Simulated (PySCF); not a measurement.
# C4H4SSi (SMILES C#CC([SiH3])=C=S): what the fields show

Input

```
{"job": {"kind": "uv", "xc": "CAM-B3LYP", "basis": "def2-SVPD", "nstates": 8, "ntriplets": 3}, "charge": 0, "multiplicity": 1}
C      2.429229    -0.649302     0.184945
C      1.369012    -0.103829     0.036672
C      0.105730     0.483770    -0.126157
Si    -1.388005    -0.674448     0.158783
C     -0.130043     1.719765    -0.445499
S     -0.592920     3.160337    -0.819730
H      3.369795    -1.095728     0.307069
H     -2.607717     0.099612    -0.053499
H     -1.285965    -1.162393     1.534433
H     -1.260234    -1.773130    -0.799547
```

Command:

```sh
OMP_NUM_THREADS=1 python probes_run.py task.json out
```

Geometry: GFN2-xTB.

The calculation used CAM-B3LYP/def2-SVPD, SCF density, gas phase in PySCF 2.14.0.

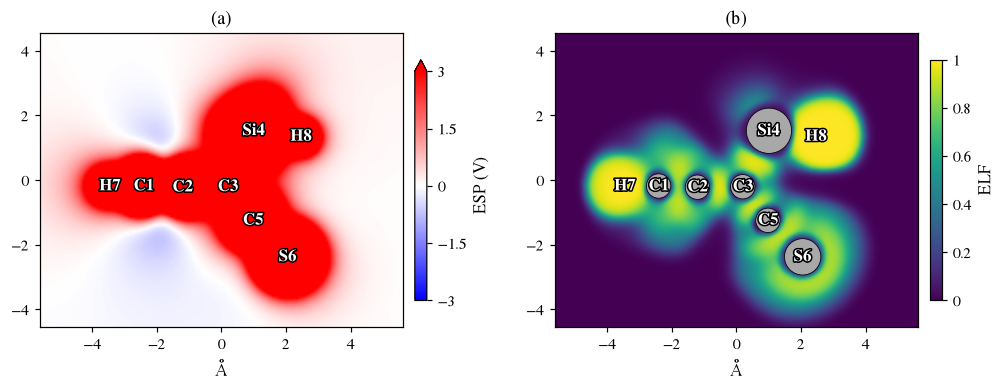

Figure 1. (a) molecular electrostatic potential; (b) ELF on the plane of atoms C3, Si4 and H8. Grey discs cover the atomic cores in the ELF map.

> What does the map show?

The plane passes through C, Si, S and H nuclei.
C–C (1.20 Å): the ELF peaks at about 0.85 between the atoms; a short, multiple covalent bond.
C–S (1.56 Å): the ELF peaks at about 0.90 between the atoms; localised, covalent bonding.
C–Si (1.91 Å): the ELF peaks at about 0.95 between the atoms; a shared electron pair.
C–H (1.05 Å): the ELF climbs to about 1 towards the hydrogen, as it does in any bond to H (an ordinary covalent bond to hydrogen).
C–C (1.30 Å): the ELF peaks at about 0.90 between the atoms; a short, multiple covalent bond.
The ELF also peaks beside S6, away from the bonds: lone-pair regions.
In this plane, outside the dense part of the molecule, the potential is most negative (−0.7 V) near C1.

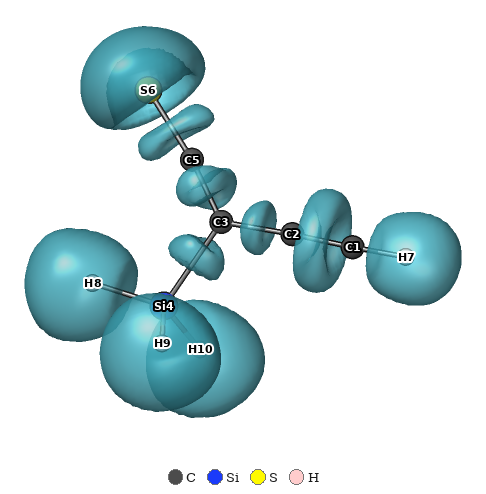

Figure 2. Isosurface of the electron localisation function at 0.8 (cyan), seen at a tilt. Core shells and regions of very low density are left out.

> Identify the bonds, lone pairs and shells in this picture.

The surface consists of three regions between bonded C–C atoms (shared pairs), one region between bonded C–S atoms (shared pairs), one region between bonded C–Si atoms (shared pairs), four regions around hydrogen nuclei and one ring or bowl of non-bonding electrons around S.

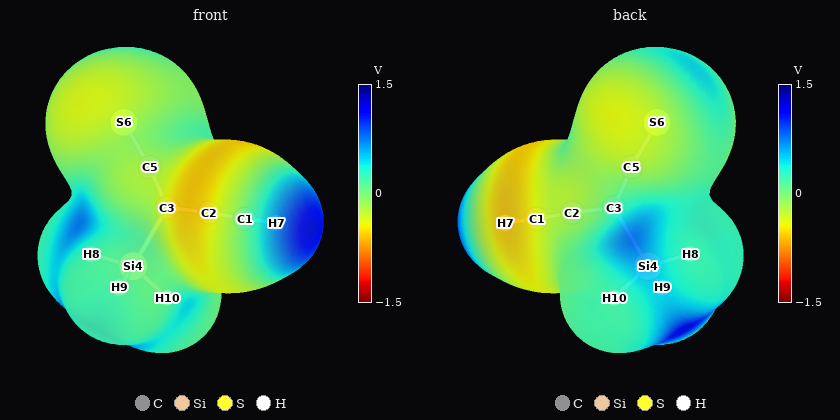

Figure 3. The electrostatic potential painted on the density surface at 0.001 e/bohr³, seen from the front and from behind; the colour scale runs from red (negative) to blue (positive).

> Describe the electrostatic potential map.

The most negative region (about −0.6 V) lies over C1 and C2, the most positive (about +1.2 V) over Si4 and H7.

> How polar is the molecule by this calculation?

Its dipole moment is 1.02 D.

The TDDFT CAM-B3LYP/def2-SVPD run behind this (10 atoms in its input) needed 47 s on one thread of Arm Neoverse N1, with a peak memory of 0.71 GiB. The host was shared, so the time is rough.
